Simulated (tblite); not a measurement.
## Molecular dynamics of C4H3F3O3 (part 2 of 2)

Continued. System: C4H3F3O3. Method: GFN2-xTB Langevin dynamics, gas phase (tblite 0.8.0). 

Geometry of the input (Å):
```
O  2.4849  1.3562  -0.1966
C  1.9378  0.4130  -0.7069
O  2.4856  -0.3518  -1.6434
C  0.5665  -0.0217  -0.3482
F  0.1087  -1.1155  -0.9922
C  -0.1425  0.6527  0.5624
O  -1.3912  0.4536  1.0319
C  -2.1796  -0.5320  0.4936
F  -3.2852  -0.5872  1.2417
F  -2.5691  -0.2035  -0.7532
H  3.3790  -0.0420  -1.8605
H  0.3209  1.5137  1.0251
H  -1.7201  -1.5350  0.4641
```

## Trajectory as extended XYZ, continued
```
13
Properties=species:S:1:pos:R:3:forces:R:3 step=21 time_fs=525.0 energy=-991.68955 temperature=370.8
O     2.5957    1.0794    0.1975    1.1145   0.1004   0.5817
C     2.1091    0.4061   -0.6506   -1.9865  -0.2200  -2.3564
O     2.7219   -0.0205   -1.8108   -1.8651   0.2237   2.0808
C     0.6125    0.1691   -0.6384   -0.7973  -0.2155   2.6472
F     0.0104   -0.4962   -1.6416    0.2610   0.1382   0.0956
C    -0.0465    0.4222    0.5618   -0.6692   0.3384  -0.7448
O    -1.3793    0.3084    0.9855    0.3984  -1.2125  -1.6855
C    -2.3137   -0.5689    0.3854    1.2051  -1.1553  -0.5596
F    -2.8337   -1.3620    1.3503    0.1943   0.3387   0.0987
F    -3.3503    0.0876   -0.1334    0.2640   0.2454  -0.0335
H     3.6039    0.2457   -1.6455    1.7978   0.2501  -0.3851
H     0.3815    1.0135    1.3917    0.3988  -0.4936  -0.8794
H    -1.9131   -1.3509   -0.4187   -0.3159   1.6623   1.1403
13
Properties=species:S:1:pos:R:3:forces:R:3 step=22 time_fs=550.0 energy=-991.56933 temperature=260.3
O     2.6475    1.0592    0.1827   -1.3690  -0.5837  -1.3218
C     2.0195    0.4631   -0.7026    1.7306   0.6147   2.9217
O     2.6218   -0.0469   -1.7220    2.1533   0.0430  -1.8488
C     0.6123    0.0862   -0.5598   -0.9873   1.2922   1.6894
F    -0.0500   -0.3214   -1.6315   -0.2017  -0.4311  -0.7928
C    -0.0657    0.4219    0.5746    0.3993  -0.7834  -0.6064
O    -1.4026    0.3290    0.8034    0.7861  -0.4024   0.3391
C    -2.1984   -0.6203    0.3212   -1.8871  -1.4876  -0.4263
F    -2.7320   -1.4317    1.3612    1.0573   0.7809  -0.8851
F    -3.3438    0.0753   -0.0411    0.9415  -1.0731  -0.5303
H     3.6158    0.2344   -1.7808   -1.9447  -0.5003   0.2692
H     0.4579    0.7000    1.4800    0.1914   0.3364  -0.2644
H    -1.8119   -1.4583   -0.4878   -0.8698   2.1944   1.4565
13
Properties=species:S:1:pos:R:3:forces:R:3 step=24 time_fs=600.0 energy=-991.94827 temperature=524.6
O     2.6605    0.9258    0.2608    0.8919   1.2133   1.2838
C     1.9978    0.5014   -0.6140   -1.0784  -2.1644  -0.9720
O     2.4540   -0.0868   -1.7096    0.7944   0.1501  -0.8567
C     0.5055    0.2221   -0.5272    1.6070   0.0799  -2.3671
F    -0.0126   -0.2681   -1.6858   -0.0171   0.0502   0.4007
C    -0.1278    0.5237    0.5586   -1.0630   0.9012   2.7427
O    -1.4275    0.4513    0.9487   -0.6216  -0.8355  -0.1598
C    -2.2346   -0.5425    0.3469    2.3109   1.2084  -1.8922
F    -2.4161   -1.5529    1.1222   -0.5144  -1.4213   1.9014
F    -3.4015   -0.0656   -0.0181   -0.6900   0.5160   0.0173
H     3.4325   -0.0523   -1.8777   -0.8676   0.1750   0.4884
H     0.4840    0.9407    1.3817   -0.3239  -0.1251  -0.5087
H    -1.6955   -0.9558   -0.5407   -0.4281   0.2522  -0.0778
13
Properties=species:S:1:pos:R:3:forces:R:3 step=25 time_fs=625.0 energy=-991.99628 temperature=417.1
O     2.6696    0.8601    0.2945   -1.0187  -0.7600  -1.1580
C     1.9888    0.3962   -0.6088   -0.0309   0.8846   0.7928
O     2.4802   -0.0863   -1.7480   -0.7346  -0.0618   0.3334
C     0.4551    0.3199   -0.5617    1.6507   0.2058   0.1159
F    -0.0616   -0.2068   -1.6880   -0.2936   0.0189   0.0701
C    -0.1943    0.7018    0.5497    0.7598  -1.2050  -0.4057
O    -1.4458    0.4537    0.9462   -1.0835  -0.5425  -0.2348
C    -2.2071   -0.5572    0.2919    2.3118   0.2579   1.4272
F    -2.3393   -1.6094    1.1126   -0.0816  -0.2477   0.8719
F    -3.3763   -0.1152    0.0561   -2.1369   0.9018  -0.6223
H     3.4388   -0.1355   -1.7467    0.4068   0.1395   0.0863
H     0.4600    1.0126    1.3517   -0.1114   0.4310   0.0920
H    -1.7093   -0.9852   -0.5457    0.3622  -0.0226  -1.3687
13
Properties=species:S:1:pos:R:3:forces:R:3 step=26 time_fs=650.0 energy=-991.86639 temperature=317.5
O     2.6466    0.6836    0.3378    0.4851   0.3828   0.2105
C     1.9798    0.4430   -0.6273   -1.0634  -0.2756  -0.1652
O     2.4707   -0.0226   -1.7817    0.9144   0.5234   0.9357
C     0.4712    0.4457   -0.5644    2.2101  -0.2978  -0.7257
F    -0.0574   -0.1512   -1.6283   -0.6822  -0.5346  -0.8342
C    -0.1758    0.6587    0.5631    0.5869   1.1226   0.5954
O    -1.4269    0.3591    0.8529   -1.5868   1.0112   1.0158
C    -2.2348   -0.5412    0.2157    1.7826  -1.2863   2.0603
F    -2.2520   -1.6289    1.1384   -0.5105   0.6986  -0.9845
F    -3.4416   -0.0933    0.0968   -0.8211   0.2616  -0.0994
H     3.4530   -0.0296   -1.6194   -0.7840  -0.1924  -0.5887
H     0.3135    1.3412    1.2974   -0.4340  -0.9801  -0.2998
H    -1.8000   -0.9415   -0.6715   -0.0971  -0.4335  -1.1201
13
Properties=species:S:1:pos:R:3:forces:R:3 step=27 time_fs=675.0 energy=-992.05607 temperature=436.7
O     2.6854    0.6342    0.4115   -0.2991  -0.0034  -0.7645
C     2.0262    0.4348   -0.5808   -1.1720  -0.0315   0.2178
O     2.4817    0.1572   -1.7966    1.1469   0.1229   0.6196
C     0.4914    0.3763   -0.5635    1.7178  -0.2658  -0.1493
F    -0.0416   -0.1662   -1.6704   -0.1135  -0.0715  -0.3668
C    -0.1881    0.6176    0.5523    1.3838   0.1229  -0.1658
O    -1.4715    0.4065    0.8007   -1.0190   0.5875   1.3904
C    -2.2277   -0.5833    0.2318    0.3912   0.2710  -0.0072
F    -2.2686   -1.6533    1.0644   -0.0396   0.1742  -0.2156
F    -3.4943   -0.0992    0.1818    0.8286  -0.5481  -0.4445
H     3.4741    0.1277   -1.7556   -0.8202   0.0149  -0.2339
H     0.4604    1.0782    1.3187   -0.9002  -0.2585   0.0135
H    -1.7520   -0.9050   -0.7243   -1.1048  -0.1144   0.1063
13
Properties=species:S:1:pos:R:3:forces:R:3 step=28 time_fs=700.0 energy=-991.72470 temperature=217.2
O     2.7190    0.6190    0.3572    0.1910   0.0195   0.9352
C     2.0477    0.3793   -0.6026   -1.3615   0.2465   0.8215
O     2.5289    0.3025   -1.8003   -0.5757  -0.4997  -1.4868
C     0.5329    0.2073   -0.5155   -0.2314   0.4244  -0.8228
F    -0.0475   -0.1471   -1.7254    0.5075   0.0270   0.9470
C    -0.1741    0.5707    0.5820    0.0775  -1.0214  -1.7961
O    -1.5143    0.4916    0.8443    0.4364  -0.3397   0.8019
C    -2.2497   -0.5690    0.2749    0.4087   2.2733  -1.2639
F    -2.2594   -1.6587    0.9889    0.3087  -0.7719   0.6890
F    -3.5700   -0.1443    0.2628    1.6320  -0.4337  -0.5974
H     3.4857    0.3187   -1.8096    0.6064   0.1633   0.0498
H     0.5180    0.9133    1.3047   -0.1036   0.4291   1.2563
H    -1.6845   -0.7217   -0.7079   -1.8961  -0.5168   0.4662
13
Properties=species:S:1:pos:R:3:forces:R:3 step=29 time_fs=725.0 energy=-991.69332 temperature=264.3
O     2.7041    0.5183    0.3831    0.8762   0.6162   1.3932
C     2.0371    0.3971   -0.5940   -1.0711  -0.7449   1.4763
O     2.4655    0.3246   -1.7824    2.5267   0.6773  -3.2016
C     0.5887    0.1656   -0.5371   -1.7808   0.3438   0.0011
F     0.0145   -0.1895   -1.7254    0.1229  -0.2278   0.2202
C    -0.1601    0.4793    0.5392    1.0845   0.5028   0.2147
O    -1.4887    0.4517    0.7994    0.2084   1.1374   0.6812
C    -2.3302   -0.4552    0.1850    1.3082  -0.1420   1.3025
F    -2.2093   -1.5522    1.0292   -0.0438  -0.2504  -1.3946
F    -3.6059   -0.1331    0.3247    0.2605   0.4899  -0.5216
H     3.4467    0.5874   -1.8817   -1.4841  -0.5978   0.2961
H     0.4734    0.9368    1.3484   -0.9738  -0.6148  -0.4517
H    -1.9359   -0.4977   -0.8467   -1.0339  -1.1897  -0.0158
13
Properties=species:S:1:pos:R:3:forces:R:3 step=31 time_fs=775.0 energy=-991.88095 temperature=388.0
O     2.6943    0.4291    0.4298    0.2525   0.4419   1.0957
C     2.0379    0.3708   -0.5571   -1.3417  -0.9388  -1.4031
O     2.5867    0.3551   -1.7818    0.4363   0.3861   0.5082
C     0.4951    0.1534   -0.5599    1.5078   0.7663   0.6892
F     0.0108   -0.4483   -1.6490   -0.2410  -0.2822  -0.1237
C    -0.2032    0.5851    0.5125    0.0391  -0.6855  -2.0146
O    -1.5376    0.5399    0.7461    0.5115   0.6800   1.3033
C    -2.3876   -0.4087    0.1976    1.8239   0.9697   1.0709
F    -2.1476   -1.5829    0.8169   -0.5108   0.0420  -0.4805
F    -3.5819    0.0471    0.4617   -1.1046  -0.2998   0.2379
H     3.5699    0.5094   -1.6899   -1.0493  -0.2647  -0.1709
H     0.3940    1.1873    1.1464   -0.0594   0.2555   1.0366
H    -2.1838   -0.3702   -0.8379   -0.2644  -1.0706  -1.7492
13
Properties=species:S:1:pos:R:3:forces:R:3 step=32 time_fs=800.0 energy=-991.90082 temperature=355.6
O     2.6135    0.4156    0.4768   -0.1237  -0.0779  -0.7992
C     2.0052    0.2916   -0.5603   -0.0128   0.5876  -0.4110
O     2.5273    0.3781   -1.7963   -0.2606  -0.2976   0.8872
C     0.5340    0.1610   -0.6264   -0.1074   0.4038   1.9089
F     0.0068   -0.6396   -1.5296   -0.4331  -0.7842  -1.1653
C    -0.1793    0.6730    0.3979    2.2587   0.0963  -0.8082
O    -1.4332    0.6076    0.7308   -2.1725   0.2947   1.8438
C    -2.3106   -0.3206    0.2167    0.0057   0.9183  -0.7752
F    -2.1859   -1.5189    0.7736    0.5503  -0.3245  -0.3529
F    -3.5679    0.0289    0.4810   -0.3037   0.5577   0.4397
H     3.4697    0.4839   -1.6841    0.7936   0.0655  -0.2774
H     0.3801    1.3449    1.0422   -0.1152  -0.1149   0.1510
H    -2.2109   -0.1882   -0.8641   -0.0793  -1.3249  -0.6413
13
Properties=species:S:1:pos:R:3:forces:R:3 step=33 time_fs=825.0 energy=-991.77913 temperature=223.7
O     2.5885    0.4629    0.4686   -0.8988  -0.0002  -1.4519
C     1.9569    0.3357   -0.5745    0.7261  -0.4387   1.1065
O     2.5383    0.3588   -1.7706   -0.1861  -0.3558   0.5849
C     0.4755    0.0672   -0.5526    1.8388  -0.7393  -1.7450
F    -0.0039   -0.8031   -1.5024    0.2289   0.8495   0.5600
C    -0.1771    0.7368    0.3525   -1.3448   0.2796   2.9846
O    -1.4939    0.6575    0.6958    0.5141  -0.1763   0.2684
C    -2.2737   -0.3599    0.1735   -0.8328   2.4951  -0.5621
F    -2.0992   -1.5051    0.8096   -0.1611   0.0493  -0.3589
F    -3.5409    0.1507    0.4419    0.7840  -1.2146  -0.3378
H     3.4900    0.2954   -1.5892    0.1604   0.2601  -0.3855
H     0.3679    1.2089    1.2228   -0.3772  -0.0910  -1.4501
H    -2.1356   -0.3445   -0.9478   -0.4515  -0.9177   0.7869
13
Properties=species:S:1:pos:R:3:forces:R:3 step=34 time_fs=850.0 energy=-991.96008 temperature=242.2
O     2.6283    0.5596    0.4291    0.1250  -0.0686   0.1712
C     2.0322    0.2415   -0.5560   -1.3441   0.0427  -1.0835
O     2.5423    0.2322   -1.7860    0.6332   0.0560   0.5914
C     0.5320    0.0044   -0.5852    0.3422   0.9307   2.0515
F    -0.0771   -0.8237   -1.4141    0.2273  -0.7067  -0.8040
C    -0.1361    0.6366    0.4015   -1.0780   0.4228  -0.4356
O    -1.4836    0.6793    0.7130    0.8001  -0.1390  -0.8000
C    -2.3064   -0.2686    0.1355   -0.6057   1.1134   0.1665
F    -2.0950   -1.4067    0.8066   -0.4425  -0.3172  -0.5769
F    -3.6043    0.1601    0.4169    1.5314  -0.7329  -0.5179
H     3.4673    0.5251   -1.6676   -0.0322  -0.1927  -0.4977
H     0.3361    1.4410    0.9313    0.3598  -0.1685   0.4100
H    -2.1623   -0.3548   -0.9974   -0.5165  -0.2398   1.3250
13
Properties=species:S:1:pos:R:3:forces:R:3 step=35 time_fs=875.0 energy=-991.91336 temperature=310.6
O     2.6547    0.5527    0.3324    0.2938   0.1211  -0.2161
C     2.0163    0.2400   -0.6440   -1.1718  -0.3812   1.7458
O     2.5035    0.1403   -1.8463    0.0348  -0.3200  -0.4309
C     0.5399   -0.0576   -0.4684    0.2596   1.9022   1.2560
F    -0.0418   -0.8476   -1.3490   -0.3793  -0.3747  -0.7375
C    -0.1017    0.6838    0.4835   -1.8112  -1.6274  -1.6528
O    -1.4841    0.8149    0.7089    0.7137  -1.5598  -0.8497
C    -2.3221   -0.1783    0.1552    1.1259  -0.2212  -0.2508
F    -2.1703   -1.3624    0.7727    0.9001  -0.5143   0.4814
F    -3.5654    0.0952    0.4233   -1.2015   1.1829  -0.0308
H     3.4566    0.2346   -1.7302    0.4385   0.1541  -0.4537
H     0.4365    1.1578    1.2391    0.7767   0.9012   0.6748
H    -2.2056   -0.4334   -0.9341    0.0206   0.7371   0.4646
13
Properties=species:S:1:pos:R:3:forces:R:3 step=36 time_fs=900.0 energy=-991.90261 temperature=325.6
O     2.7441    0.6659    0.2106   -0.9566  -0.6796  -1.0843
C     2.0036    0.1882   -0.6370   -0.4712   1.0904   1.9679
O     2.3242   -0.0155   -1.8837    0.5685   0.1586  -0.5999
C     0.5144   -0.0427   -0.4147    0.9266   0.8510   0.7633
F    -0.0113   -0.8687   -1.3224   -0.4261  -0.1876  -0.0483
C    -0.1452    0.6925    0.5028    0.3168   0.3502   0.3545
O    -1.4891    0.7369    0.7861    0.8301   0.8082  -0.1469
C    -2.3179   -0.1515    0.2074    0.8544  -1.3492   0.2110
F    -2.0595   -1.3714    0.7720   -0.5941  -0.5493   1.2785
F    -3.5637    0.2076    0.3920   -0.5886   0.0939   0.4493
H     3.1894    0.4078   -2.0274    0.1105  -0.3790  -0.2338
H     0.4186    1.4158    1.1784   -0.6915  -1.1727  -1.0145
H    -2.1784   -0.4992   -0.7898    0.1213   0.9651  -1.8966
13
Properties=species:S:1:pos:R:3:forces:R:3 step=38 time_fs=950.0 energy=-991.94072 temperature=219.9
O     2.6860    0.9393   -0.0288   -0.0943  -0.2099  -0.1897
C     1.9539    0.2660   -0.7078   -0.9472   0.1405   0.1336
O     2.3148   -0.3443   -1.8444    0.8326   0.7424   0.6910
C     0.4597    0.0965   -0.4061    2.8522  -1.1225  -1.4694
F    -0.0408   -0.8712   -1.2076   -0.4896   0.2832  -0.1419
C    -0.1424    0.7661    0.5470    0.2284  -0.4660   0.0073
O    -1.4238    0.7505    0.8397   -2.2182  -0.3267  -0.2040
C    -2.2522   -0.1533    0.1769    0.6888  -1.7048   0.2792
F    -2.0761   -1.4011    0.7544    0.1946   0.2328   0.3125
F    -3.5054    0.1282    0.4513   -0.3706   0.6287  -0.2041
H     3.2661   -0.0982   -1.9913   -0.7783  -0.4383  -0.0812
H     0.4683    1.2563    1.2604    0.3190   0.8908   0.2952
H    -2.0990   -0.4664   -0.9008   -0.2173   1.3499   0.5715
13
Properties=species:S:1:pos:R:3:forces:R:3 step=39 time_fs=975.0 energy=-992.03452 temperature=314.8
O     2.6817    1.0628   -0.0578   -0.1020  -0.1594  -0.0418
C     2.0104    0.2891   -0.6860   -1.1484   0.0915   0.1694
O     2.4302   -0.4564   -1.6960   -1.5510  -0.3088   0.2373
C     0.5214    0.0752   -0.4542    0.6055   0.0683   0.2333
F    -0.0587   -0.8692   -1.2196    0.1922  -0.3276  -0.2701
C    -0.1770    0.7086    0.4977    1.2506   0.2442  -1.2186
O    -1.4403    0.7259    0.8312   -2.8090  -0.5980  -0.5036
C    -2.3404   -0.1580    0.1915    1.7167  -1.0107  -0.7891
F    -2.0407   -1.3969    0.6984   -0.6854   0.2082   0.1258
F    -3.5863    0.1631    0.4749    0.2566  -0.0068   0.0812
H     3.3486   -0.3711   -1.8441    1.6871   0.2318  -0.2563
H     0.2643    1.5501    0.9462    1.0376   0.6762   0.8247
H    -2.1807   -0.3389   -0.9496   -0.4505   0.8910   1.4076
13
Properties=species:S:1:pos:R:3:forces:R:3 step=40 time_fs=1000.0 energy=-992.03007 temperature=357.9
O     2.6135    1.0772   -0.0455   -0.0808   0.4227  -0.1391
C     1.9657    0.2844   -0.6863   -0.1787   0.4437   1.4940
O     2.4886   -0.5602   -1.5163    0.8895  -0.5190  -1.5027
C     0.5340    0.0720   -0.4608   -1.0066   0.7443   0.2898
F    -0.0967   -0.8358   -1.2420    0.3000  -0.3538  -0.1990
C    -0.2022    0.8196    0.3847    2.5077   1.6127   1.4529
O    -1.4442    0.7304    0.7921   -1.5418  -1.0761  -0.9930
C    -2.2612   -0.2027    0.1243   -0.9372   0.8420   0.9703
F    -2.0742   -1.4318    0.6494   -0.0178   0.5059  -0.6184
F    -3.5198    0.1832    0.5259    0.7478  -0.5147  -0.6830
H     3.4105   -0.2861   -1.7127   -0.2468  -0.3719   0.1597
H     0.2730    1.6489    1.0535   -0.2624  -1.5209  -1.4163
H    -2.1947   -0.1775   -1.0096   -0.1731  -0.2149   1.1848
```

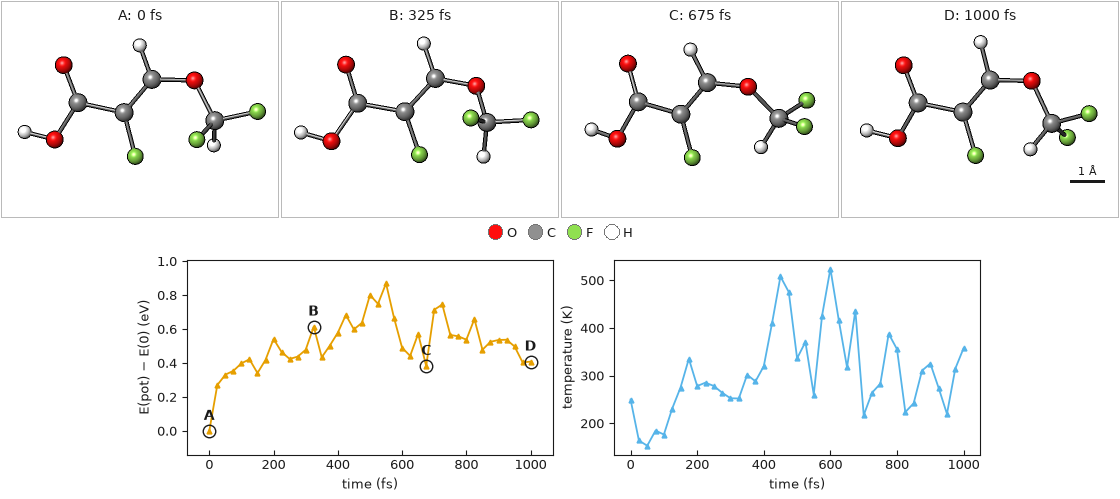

Figure 1. Frames of the molecular dynamics (ball-and-stick, seen at a tilt) above the curves, on which the letters mark them. The trajectory kept here has 41 frames over 1000 fs. The temperature starts at 250 K, ranges from 153 to 525 K and averages 327 K over the second half. The potential energy ends 0.409 eV above its first value. After an unweighted best fit of the last frame on the first, the root-mean-square displacement is 0.84 Å, and F9 has moved furthest (1.73 Å).

## Key numbers

```json
{"quantity": "outcome", "value": "finished"}
{"quantity": "mean temperature over the second half", "value": "327 K"}
{"quantity": "trajectory", "value": "41 frames kept, 1000 fs"}
{"quantity": "wall time", "value": "39 s"}
{"quantity": "peak memory", "value": "0.19 GiB"}
```
